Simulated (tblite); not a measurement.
Geometry relaxation of CH7NSi2 (part 2 of 2)

CH7NSi2, multiplicity 3; GFN2-xTB geometry optimisation, gas phase (tblite 0.8.0). 

Geometry of the input (Å):
```
Si 1.1335  -0.9126  0.5860
C  -0.5480  -0.9263  -0.2370
Si -1.5032  0.6101  0.1499
N  2.2039  0.3872  -0.0454
H  -1.0981  -1.7762  0.2704
H  -0.5236  -1.1634  -1.2964
H  -1.3497  0.8326  1.6163
H  -0.8951  1.7818  -0.5064
H  -2.9193  0.5046  -0.2466
H  2.9965  0.4754  0.6539
H  2.5755  0.1823  -0.9955
```

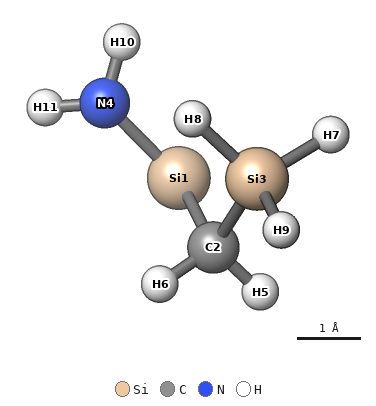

Fig. 1: The geometry at step 72 of the log (ball-and-stick view, seen at a tilt; atoms are numbered from 1 in the order of the input).

## Trajectory as extended XYZ, continued
```
11
Properties=species:S:1:pos:R:3:forces:R:3 step=48 energy=-325.32557
Si    1.2120   -1.0840    0.3985   -0.0080   0.0050   0.0260
C    -0.6113   -1.0260   -0.1977    0.0020   0.0040  -0.0020
Si   -1.4141    0.6429    0.2251   -0.0130   0.0030   0.0050
N     2.1754    0.2542   -0.1617    0.0000  -0.0100   0.0050
H    -1.1431   -1.8428    0.2858    0.0010  -0.0020  -0.0200
H    -0.6456   -1.2102   -1.2712   -0.0010  -0.0040  -0.0010
H    -1.4277    0.7872    1.6828    0.0060   0.0050  -0.0050
H    -0.6581    1.7280   -0.4014    0.0190  -0.0110   0.0130
H    -2.7906    0.6897   -0.2839   -0.0040  -0.0050   0.0010
H     2.4560    0.9677    0.4948   -0.0040   0.0100  -0.0060
H     2.9196    0.0886   -0.8220    0.0030   0.0020  -0.0160
11
Properties=species:S:1:pos:R:3:forces:R:3 step=52 energy=-325.32603
Si    1.2080   -1.0795    0.4037   -0.0060   0.0130  -0.0010
C    -0.6139   -1.0281   -0.2000   -0.0040  -0.0100   0.0010
Si   -1.4123    0.6418    0.2284    0.0170  -0.0130  -0.0180
N     2.1726    0.2541   -0.1677   -0.0100   0.0010   0.0310
H    -1.1463   -1.8458    0.2806    0.0000  -0.0070   0.0120
H    -0.6498   -1.2161   -1.2729    0.0220   0.0250  -0.0030
H    -1.4237    0.7839    1.6856   -0.0040   0.0000   0.0090
H    -0.6424    1.7206   -0.3912    0.0100   0.0030   0.0050
H    -2.7857    0.6967   -0.2856   -0.0160   0.0030   0.0010
H     2.4358    0.9830    0.4798   -0.0100   0.0010  -0.0120
H     2.9300    0.0847   -0.8115    0.0020  -0.0140  -0.0230
11
Properties=species:S:1:pos:R:3:forces:R:3 step=56 energy=-325.32650
Si    1.2062   -1.0770    0.4124   -0.0100  -0.0020  -0.0010
C    -0.6139   -1.0310   -0.1982   -0.0030   0.0020  -0.0030
Si   -1.4115    0.6391    0.2288   -0.0090   0.0070   0.0190
N     2.1701    0.2509   -0.1697    0.0070  -0.0010  -0.0090
H    -1.1455   -1.8531    0.2755   -0.0040   0.0030   0.0000
H    -0.6434   -1.2079   -1.2729    0.0220  -0.0060  -0.0050
H    -1.4278    0.7828    1.6869   -0.0010  -0.0050  -0.0100
H    -0.6267    1.7106   -0.3863   -0.0100   0.0030   0.0040
H    -2.7871    0.7067   -0.2836    0.0270  -0.0020   0.0000
H     2.4211    0.9929    0.4667    0.0010   0.0170   0.0040
H     2.9308    0.0815   -0.8104   -0.0200  -0.0160  -0.0010
11
Properties=species:S:1:pos:R:3:forces:R:3 step=60 energy=-325.32679
Si    1.2009   -1.0713    0.4187    0.0070  -0.0010   0.0160
C    -0.6164   -1.0333   -0.2002    0.0090   0.0050   0.0020
Si   -1.4098    0.6376    0.2311    0.0130  -0.0020  -0.0070
N     2.1699    0.2500   -0.1688   -0.0300  -0.0100  -0.0120
H    -1.1501   -1.8553    0.2718    0.0060   0.0040  -0.0100
H    -0.6366   -1.2103   -1.2752    0.0000   0.0010   0.0050
H    -1.4261    0.7782    1.6881   -0.0040  -0.0070   0.0160
H    -0.6201    1.7075   -0.3796   -0.0050   0.0110  -0.0010
H    -2.7821    0.7123   -0.2839   -0.0060   0.0010  -0.0090
H     2.4129    1.0052    0.4547    0.0050   0.0100   0.0090
H     2.9299    0.0748   -0.8077    0.0040  -0.0120  -0.0100
11
Properties=species:S:1:pos:R:3:forces:R:3 step=64 energy=-325.32740
Si    1.1939   -1.0602    0.4487    0.0160  -0.0110   0.0020
C    -0.6121   -1.0314   -0.1998    0.0140  -0.0020   0.0050
Si   -1.4075    0.6375    0.2331   -0.0140   0.0010  -0.0030
N     2.1584    0.2496   -0.1709   -0.0030   0.0200   0.0240
H    -1.1481   -1.8589    0.2587   -0.0110   0.0050  -0.0050
H    -0.6120   -1.2018   -1.2760   -0.0020   0.0020   0.0080
H    -1.4293    0.7700    1.6917   -0.0040  -0.0030  -0.0020
H    -0.6203    1.7101   -0.3764   -0.0010   0.0070   0.0090
H    -2.7789    0.7139   -0.2858   -0.0050   0.0000  -0.0060
H     2.4204    1.0067    0.4439   -0.0050  -0.0110  -0.0200
H     2.9080    0.0599   -0.8180    0.0140  -0.0080  -0.0120
11
Properties=species:S:1:pos:R:3:forces:R:3 step=68 energy=-325.32754
Si    1.1967   -1.0625    0.4528    0.0000   0.0040  -0.0030
C    -0.6091   -1.0304   -0.1982   -0.0040   0.0020   0.0030
Si   -1.4094    0.6373    0.2333    0.0030   0.0000  -0.0050
N     2.1595    0.2478   -0.1683    0.0060  -0.0080  -0.0110
H    -1.1496   -1.8577    0.2554    0.0010   0.0000   0.0070
H    -0.6075   -1.1993   -1.2745    0.0050   0.0060   0.0020
H    -1.4326    0.7702    1.6917   -0.0040  -0.0030   0.0000
H    -0.6226    1.7108   -0.3755   -0.0020   0.0060   0.0090
H    -2.7803    0.7140   -0.2867   -0.0040  -0.0050  -0.0060
H     2.4239    1.0069    0.4422    0.0000  -0.0060  -0.0070
H     2.9035    0.0582   -0.8229   -0.0020   0.0030   0.0090
11
Properties=species:S:1:pos:R:3:forces:R:3 step=72 energy=-325.32777
Si    1.1966   -1.0614    0.4590   -0.0020   0.0120   0.0030
C    -0.6078   -1.0292   -0.1952   -0.0010  -0.0010  -0.0060
Si   -1.4095    0.6378    0.2347    0.0070   0.0000  -0.0060
N     2.1553    0.2458   -0.1768    0.0070  -0.0040   0.0090
H    -1.1526   -1.8560    0.2542    0.0130  -0.0020   0.0050
H    -0.5988   -1.1960   -1.2716   -0.0070   0.0030  -0.0030
H    -1.4364    0.7632    1.6933   -0.0180   0.0000   0.0110
H    -0.6187    1.7166   -0.3588   -0.0040   0.0030  -0.0010
H    -2.7766    0.7127   -0.2964    0.0030   0.0010   0.0020
H     2.4135    1.0139    0.4256   -0.0060  -0.0120  -0.0080
H     2.9076    0.0480   -0.8188    0.0070  -0.0010  -0.0060
11
Properties=species:S:1:pos:R:3:forces:R:3 step=76 energy=-325.32803
Si    1.1961   -1.0587    0.4658   -0.0060  -0.0070   0.0080
C    -0.6060   -1.0286   -0.1933    0.0060   0.0050   0.0000
Si   -1.4085    0.6375    0.2371   -0.0100   0.0030   0.0320
N     2.1537    0.2397   -0.1858    0.0180   0.0110  -0.0030
H    -1.1483   -1.8577    0.2544   -0.0020  -0.0010  -0.0080
H    -0.5923   -1.1903   -1.2701   -0.0120  -0.0150  -0.0080
H    -1.4500    0.7545    1.6975   -0.0110   0.0000  -0.0140
H    -0.6105    1.7174   -0.3445   -0.0030   0.0050  -0.0010
H    -2.7721    0.7210   -0.3025    0.0090  -0.0020  -0.0010
H     2.3936    1.0228    0.4042    0.0090   0.0060  -0.0050
H     2.9167    0.0378   -0.8138    0.0020  -0.0050   0.0000
11
Properties=species:S:1:pos:R:3:forces:R:3 step=80 energy=-325.32837
Si    1.1962   -1.0544    0.4765    0.0020   0.0080  -0.0060
C    -0.6029   -1.0259   -0.1911   -0.0030   0.0000   0.0000
Si   -1.4079    0.6381    0.2447   -0.0040  -0.0030  -0.0110
N     2.1578    0.2305   -0.1963   -0.0120  -0.0070  -0.0080
H    -1.1490   -1.8549    0.2522    0.0050  -0.0040   0.0030
H    -0.5860   -1.1881   -1.2681   -0.0040   0.0040   0.0020
H    -1.4739    0.7434    1.7037   -0.0050  -0.0020   0.0070
H    -0.6084    1.7281   -0.3169    0.0050  -0.0060   0.0040
H    -2.7615    0.7224   -0.3174   -0.0130   0.0030  -0.0020
H     2.3775    1.0356    0.3705    0.0180   0.0230   0.0150
H     2.9305    0.0206   -0.8087    0.0100  -0.0160  -0.0040
11
Properties=species:S:1:pos:R:3:forces:R:3 step=84 energy=-325.32888
Si    1.1916   -1.0347    0.4892   -0.0090   0.0100  -0.0020
C    -0.6040   -1.0254   -0.1893   -0.0020   0.0030  -0.0050
Si   -1.4120    0.6365    0.2488   -0.0180  -0.0010   0.0040
N     2.1610    0.2300   -0.2124   -0.0010   0.0050   0.0090
H    -1.1463   -1.8587    0.2509    0.0090   0.0110   0.0070
H    -0.5825   -1.1864   -1.2663    0.0090   0.0040   0.0010
H    -1.5001    0.7205    1.7086   -0.0070   0.0020  -0.0020
H    -0.5992    1.7322   -0.2837   -0.0060  -0.0180   0.0030
H    -2.7583    0.7342   -0.3319    0.0080   0.0030   0.0020
H     2.3731    1.0564    0.3281   -0.0030  -0.0150   0.0020
H     2.9492   -0.0094   -0.7929    0.0190  -0.0030  -0.0190
11
Properties=species:S:1:pos:R:3:forces:R:3 step=88 energy=-325.32948
Si    1.1904   -1.0088    0.5168   -0.0120  -0.0010   0.0090
C    -0.5968   -1.0117   -0.1824    0.0010   0.0060   0.0060
Si   -1.4316    0.6375    0.2558   -0.0040  -0.0190   0.0110
N     2.1798    0.2157   -0.2216   -0.0010  -0.0270  -0.0550
H    -1.1296   -1.8558    0.2480   -0.0210   0.0130  -0.0030
H    -0.5602   -1.1646   -1.2601    0.0130  -0.0060   0.0020
H    -1.5641    0.7015    1.7126    0.0040   0.0010   0.0110
H    -0.6130    1.7458   -0.2405   -0.0070  -0.0160  -0.0020
H    -2.7639    0.7300   -0.3554   -0.0030   0.0080  -0.0130
H     2.4071    1.0571    0.2849    0.0110   0.0430   0.0470
H     2.9542   -0.0511   -0.8089    0.0180  -0.0030  -0.0120
11
Properties=species:S:1:pos:R:3:forces:R:3 step=92 energy=-325.32996
Si    1.1901   -0.9976    0.5223    0.0100   0.0120   0.0000
C    -0.5954   -1.0070   -0.1796   -0.0080  -0.0100  -0.0010
Si   -1.4416    0.6348    0.2585   -0.0020   0.0070  -0.0010
N     2.1860    0.2163   -0.2299    0.0030   0.0080   0.0080
H    -1.1290   -1.8516    0.2483   -0.0090  -0.0090   0.0010
H    -0.5537   -1.1601   -1.2570    0.0060  -0.0010  -0.0010
H    -1.5798    0.6959    1.7145   -0.0050  -0.0020   0.0150
H    -0.6220    1.7438   -0.2306    0.0060   0.0110  -0.0080
H    -2.7685    0.7298   -0.3643   -0.0040   0.0000  -0.0020
H     2.4265    1.0544    0.2798   -0.0050  -0.0180  -0.0050
H     2.9598   -0.0634   -0.8128    0.0070   0.0040  -0.0050
11
Properties=species:S:1:pos:R:3:forces:R:3 step=96 energy=-325.33004
Si    1.1900   -0.9920    0.5256   -0.0060  -0.0030  -0.0010
C    -0.5956   -1.0061   -0.1786    0.0000   0.0030   0.0040
Si   -1.4449    0.6352    0.2595    0.0030   0.0000  -0.0030
N     2.1899    0.2153   -0.2314   -0.0010  -0.0010  -0.0010
H    -1.1288   -1.8518    0.2481    0.0010  -0.0010  -0.0050
H    -0.5500   -1.1583   -1.2561    0.0000  -0.0010   0.0060
H    -1.5880    0.6932    1.7160   -0.0010  -0.0010  -0.0010
H    -0.6255    1.7460   -0.2281    0.0000   0.0000   0.0000
H    -2.7706    0.7293   -0.3670    0.0010   0.0000   0.0020
H     2.4347    1.0519    0.2776    0.0010   0.0040   0.0030
H     2.9611   -0.0673   -0.8164    0.0040   0.0000  -0.0030
```

## Key numbers

- outcome: converged
- total energy: −325.3300 eV
- hardware: 1 CPU thread, shared host
- wall time: 1.6 s
- peak memory: 0.18 GiB

Hardware: one thread of Arm Neoverse V1. The machine was shared with other jobs.
